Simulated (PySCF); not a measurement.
Localise calculation, with input and output: AlH₃Br (charge −1)

System: AlH₃Br, charge −1, SMILES [AlH3-][Br].
Method: HF/aug-pcseg-1, RHF, IEF-PCM solvent methanol (PySCF 2.14.0).

The geometry comes from this level: GFN2-xTB.

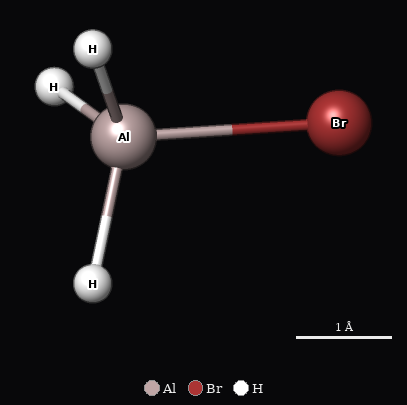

The structure as given in the input (ball-and-stick view, seen at a tilt). Sticks mark near contacts. Bond lengths as drawn: Al–Br 2.30 Å and Al–H 1.60 Å.

### Input (job.py)
```python
import numpy
from pyscf import gto, lo, solvent

mol = gto.Mole()
mol.atom = '''
Al
Br 1 2.304403
H 1 1.604056 2 106.94297
H 1 1.603931 3 111.96225 2 116.73852
H 1 1.604055 4 111.90552 3 -126.52665
'''
mol.basis = 'aug-pcseg-1'
mol.max_memory = 1860
mol.symmetry = True
mol.verbose = 4
mol.charge = -1
mol.build()

mf = mol.RHF()
mf = mf.PCM()
mf.with_solvent.method = 'IEF-PCM'
mf.with_solvent.eps = 32.613
mf.conv_tol = 1e-07
mf.kernel()

e_final = mf.e_tot
print('Final energy', e_final)
occ = mf.mo_coeff[:, 0:mol.nelec[0]]
loc = lo.Boys(mol, occ).kernel()
r1 = numpy.einsum('xij,ip,jp->px', mol.intor('int1e_r'), loc, loc)
spread = numpy.einsum('ij,ip,jp->p', mol.intor('int1e_r2'), loc, loc) - (r1 ** 2).sum(1)
centres = r1 * 0.529177
print('orbital  centre (A)  spread (bohr^2)')
for i, (c, s) in enumerate(zip(centres, spread), 1):
    print('%3d %9.4f %9.4f %9.4f %9.4f' % (i, *c, s))
```

Hardware: 1 thread of Arm Neoverse V1, 24 GiB of memory available, shared host.

Launched with:
```bash
OMP_NUM_THREADS=1 python job.py
```

### Output
```
PySCF version 2.14.0

[INPUT] num. atoms = 5
[INPUT] num. electrons = 52
[INPUT] charge = -1
[INPUT] spin (= nelec alpha-beta = 2S) = 0
[INPUT] symmetry True subgroup None
[INPUT] Mole.unit = angstrom
[INPUT] Symbol           X                Y                Z      unit          X                Y                Z       unit  Magmom
[INPUT]  1 Al     0.000000000000   0.000000000000   0.000000000000 AA    0.000000000000   0.000000000000   0.000000000000 Bohr   0.0
[INPUT]  2 Br     2.304403000000   0.000000000000   0.000000000000 AA    4.354690550626   0.000000000000   0.000000000000 Bohr   0.0
[INPUT]  3 H     -0.467453504394   0.000000000000   1.534432426784 AA   -0.883359099272   0.000000000000   2.899657043273 Bohr   0.0
[INPUT]  4 H     -0.465409343366  -1.328471089690  -0.768864981468 AA   -0.879496194775  -2.510446523916  -1.452944241743 Bohr   0.0
[INPUT]  5 H     -0.466048775933   1.329589010589  -0.766801176576 AA   -0.880704547201   2.512559088245  -1.449044215722 Bohr   0.0

nuclear repulsion = 135.491164992525
point group symmetry = C1
symmetry origin: [0. 0. 0.]
symmetry axis x: [1. 0. 0.]
symmetry axis y: [0. 1. 0.]
symmetry axis z: [0. 0. 1.]
num. orbitals of irrep A = 90
number of shells = 12
number of NR pGTOs = 177
number of NR cGTOs = 90
basis = aug-pcseg-1
ecp = {}

******** <class 'pyscf.solvent._attach_solvent.PCMRHF'> ********
method = PCMRHF
initial guess = minao
damping factor = 0
level_shift factor = 0
DIIS = <class 'pyscf.scf.diis.CDIIS'>
diis_start_cycle = 1
diis_space = 8
diis_damp = 0
SCF conv_tol = 1e-07
SCF conv_tol_grad = None
SCF max_cycles = 50
direct_scf = True
direct_scf_tol = 1e-13
******** <class 'pyscf.solvent.pcm.PCM'> (In testing) ********

WARN: PCM is an experimental feature. It is still in testing.
Features and APIs may be changed in the future.

lebedev_order = 29 (302 grids per sphere)
eps = 32.613
frozen = False
Set gradient conv threshold to 0.000316228
Initial guess from minao.
PCM E_diel = -0.000814522602052178
Solvent Energy = -0.000814522602052178
init E= -2814.336019545
  HOMO = -0.296980038816548  LUMO = 0.0311450852744497  gap/eV = 8.92874
PCM E_diel = -0.0831373033852291
Solvent Energy = -0.0831373033852291
cycle= 1 E= -2815.89320198132  delta_E= -1.56  |g|= 0.207  |ddm|=  2.4
  HOMO = -0.355557671327182  LUMO = 0.0360906319077426  gap/eV = 10.65729
PCM E_diel = -0.0833079510388839
Solvent Energy = -0.0833079510388839
cycle= 2 E= -2815.91203782005  delta_E= -0.0188  |g|= 0.0637  |ddm|= 0.673
  HOMO = -0.372626455619805  LUMO = 0.0363955559110177  gap/eV = 11.13006
PCM E_diel = -0.0834382999822205
Solvent Energy = -0.0834382999822205
cycle= 3 E= -2815.91353169093  delta_E= -0.00149  |g|= 0.018  |ddm|= 0.215
  HOMO = -0.372929444668292  LUMO = 0.0364843012764768  gap/eV = 11.14072
PCM E_diel = -0.0835382411098343
Solvent Energy = -0.0835382411098343
cycle= 4 E= -2815.91370917023  delta_E= -0.000177  |g|= 0.0025  |ddm|= 0.104
  HOMO = -0.372743152748725  LUMO = 0.0364904529234996  gap/eV = 11.13581
PCM E_diel = -0.0835711887825881
Solvent Energy = -0.0835711887825881
cycle= 5 E= -2815.91371521231  delta_E= -6.04e-06  |g|= 0.000654  |ddm|= 0.0206
  HOMO = -0.372766309364001  LUMO = 0.0364968565619751  gap/eV = 11.13662
PCM E_diel = -0.0835766857137539
Solvent Energy = -0.0835766857137539
cycle= 6 E= -2815.91371567276  delta_E= -4.6e-07  |g|= 0.00014  |ddm|= 0.00382
  HOMO = -0.372793744903539  LUMO = 0.0364998160306492  gap/eV = 11.13745
PCM E_diel = -0.0835774370799036
Solvent Energy = -0.0835774370799036
cycle= 7 E= -2815.91371569356  delta_E= -2.08e-08  |g|= 2.97e-05  |ddm|= 0.00054
  HOMO = -0.372789576253392  LUMO = 0.0365001459430664  gap/eV = 11.13734
```

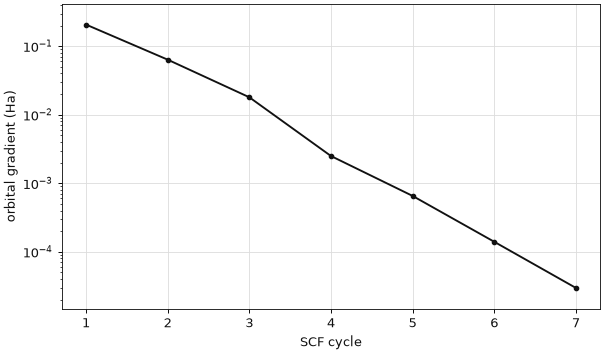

Convergence of the self-consistent field: orbital gradient against the SCF cycle. The residual falls at every step.

```
PCM E_diel = -0.0835772149547337
Solvent Energy = -0.0835772149547337
Extra cycle  E= -2815.91371569426  delta_E= -7.02e-10  |g|= 1.2e-05  |ddm|= 0.000132
converged SCF energy = -2815.91371569426
Final energy -2815.9137156942643

******** <class 'pyscf.lo.boys.Boys'> ********
conv_tol = 1e-06
conv_tol_grad = None
max_cycle = 100
max_stepsize = 0.05
max_iters = 20
kf_interval = 5
kf_trust_region = 5
ah_start_tol = 1000000000.0
ah_start_cycle = 1
ah_level_shift = 0
ah_conv_tol = 1e-12
ah_lindep = 1e-14
ah_max_cycle = 40
ah_trust_region = 3
init_guess = atomic
algorithm = ciah
Set conv_tol_grad to 0.000316228
Init f(x)= 38.398015615189  |g|= 4.78524
macro= 1  f(x)= 36.018001134197  delta_f= -2.38001  |g|= 4.41116  3 KF 20 Hx
macro= 2  f(x)= 35.407642782317  delta_f= -0.610358  |g|= 1.9301  4 KF 20 Hx
macro= 3  f(x)= 34.213736771013  delta_f= -1.19391  |g|= 2.87464  4 KF 20 Hx
macro= 4  f(x)= 33.417527065402  delta_f= -0.79621  |g|= 1.51307  4 KF 20 Hx
macro= 5  f(x)= 32.970154206816  delta_f= -0.447373  |g|= 1.01449  3 KF 20 Hx
macro= 6  f(x)= 32.863630268739  delta_f= -0.106524  |g|= 0.620831  3 KF 20 Hx
macro= 7  f(x)= 32.730313605159  delta_f= -0.133317  |g|= 0.257733  4 KF 22 Hx
macro= 8  f(x)= 32.68273449149  delta_f= -0.0475791  |g|= 0.169481  4 KF 23 Hx
macro= 9  f(x)= 32.664171280687  delta_f= -0.0185632  |g|= 0.0985714  4 KF 24 Hx
macro= 10  f(x)= 32.652995459288  delta_f= -0.0111758  |g|= 0.228463  4 KF 22 Hx
macro= 11  f(x)= 32.652894967283  delta_f= -0.000100492  |g|= 0.0402917  3 KF 13 Hx
macro= 12  f(x)= 32.651466967068  delta_f= -0.001428  |g|= 0.0208094  4 KF 17 Hx
macro= 13  f(x)= 32.651005496673  delta_f= -0.00046147  |g|= 0.111283  4 KF 24 Hx
macro= 14  f(x)= 32.663696118195  delta_f= 0.0126906  |g|= 0.0647557  2 KF 6 Hx
macro= 15  f(x)= 32.648279649497  delta_f= -0.0154165  |g|= 0.0151548  4 KF 11 Hx
macro= 16  f(x)= 32.64806901554  delta_f= -0.000210634  |g|= 0.00925753  1 KF 4 Hx
macro= 17  f(x)= 32.647856353025  delta_f= -0.000212663  |g|= 0.00341316  4 KF 19 Hx
macro= 18  f(x)= 32.647844800433  delta_f= -1.15526e-05  |g|= 0.0014195  4 KF 19 Hx
macro= 19  f(x)= 32.64942799126  delta_f= 0.00158319  |g|= 0.00904704  4 KF 20 Hx
macro= 20  f(x)= 32.647844586012  delta_f= -0.00158341  |g|= 0.000664147  6 KF 34 Hx
macro= 21  f(x)= 32.64784186643  delta_f= -2.71958e-06  |g|= 0.000976498  3 KF 16 Hx
macro= 22  f(x)= 32.647825748852  delta_f= -1.61176e-05  |g|= 0.00137266  1 KF 4 Hx
macro= 23  f(x)= 32.647732832641  delta_f= -9.29162e-05  |g|= 0.00742136  2 KF 11 Hx
macro= 24  f(x)= 32.647762475831  delta_f= 2.96432e-05  |g|= 0.0279966  5 KF 27 Hx
macro= 25  f(x)= 32.647487109224  delta_f= -0.000275367  |g|= 0.0202628  2 KF 12 Hx
macro= 26  f(x)= 32.644469054869  delta_f= -0.00301805  |g|= 0.0475707  1 KF 4 Hx
macro= 27  f(x)= 32.592147888398  delta_f= -0.0523212  |g|= 0.213187  4 KF 23 Hx
macro= 28  f(x)= 32.56488795647  delta_f= -0.0272599  |g|= 0.0752485  4 KF 25 Hx
macro= 29  f(x)= 32.531423416471  delta_f= -0.0334645  |g|= 0.090711  4 KF 24 Hx
macro= 30  f(x)= 32.526125024941  delta_f= -0.00529839  |g|= 0.0173743  5 KF 28 Hx
macro= 31  f(x)= 32.525640241444  delta_f= -0.000484783  |g|= 0.0616183  4 KF 25 Hx
macro= 32  f(x)= 32.525448936054  delta_f= -0.000191305  |g|= 0.000516428  5 KF 35 Hx
macro= 33  f(x)= 32.52544891144  delta_f= -2.46146e-08  |g|= 0.000233021  1 KF 6 Hx
macro X = 33  f(x)= 32.52544891144  |g|= 0.000233021  66 intor 114 KF 618 Hx
orbital  centre (A)  spread (bohr^2)
  1    2.3044    0.0000    0.0000    0.0034
  2    2.2686    0.0277   -0.0023    0.0305
  3    2.3301    0.0115    0.0355    0.0306
  4    2.3287    0.0035   -0.0380    0.0307
  5    2.2902   -0.0427    0.0049    0.0308
  6    0.0000    0.0000    0.0000    0.0226
  7    2.3572    0.1342    0.1226    0.4402
  8    2.5021    0.0000    0.0208    0.3426
  9    2.2328    0.0001   -0.1675    0.3274
 10    2.3891   -0.1394   -0.1107    0.2691
 11    0.0534   -0.1304    0.0754    0.3643
 12   -0.1597   -0.0000   -0.0004    0.3645
 13    0.0540    0.0000   -0.1505    0.3643
 14    0.0534    0.1304    0.0755    0.3643
 15    2.3572   -0.1343    0.1225    0.4401
 16    2.1886   -0.0000    0.1567    0.3718
 17    2.1612   -0.1400   -0.0149    0.3033
 18    2.3892    0.1394   -0.1107    0.2690
 19    2.1612    0.1400   -0.0148    0.3035
 20    1.6305    0.0000   -0.0012    3.9838
 21   -0.4072   -1.1632   -0.6731    3.8401
 22   -0.4089   -0.0001    1.3435    3.8404
 23    2.4293    0.4225    0.2427    4.0958
 24   -0.4077    1.1642   -0.6714    3.8405
 25    2.4275    0.0002   -0.4875    4.1560
 26    2.4292   -0.4228    0.2422    4.0959
```

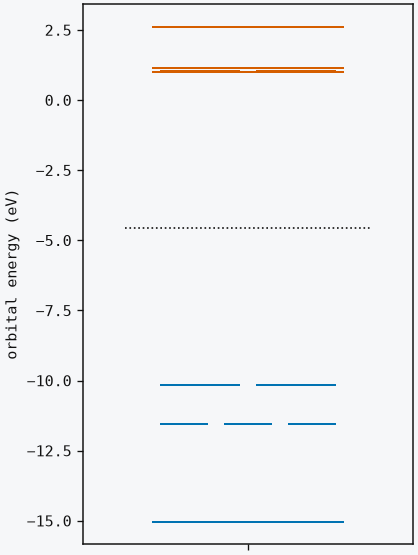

Orbital energies near the frontier; the dotted line parts filled from empty levels, and levels within 0.02 eV of each other stand side by side. Highest filled −10.14 eV, lowest empty 0.99 eV, 11.13 eV apart.

### Results in brief

```tsv
quantity	value
outcome	converged
total energy	−2815.913716 hartree
solvation energy	−0.083577 hartree
basis functions	90
HOMO	−10.14 eV
LUMO	0.99 eV
wall time	9.9 s
peak memory	0.31 GiB
```

### Notes

Settings chosen away from the usual ones: tied set to false; symmetry set to true; conv set to 1e-07.
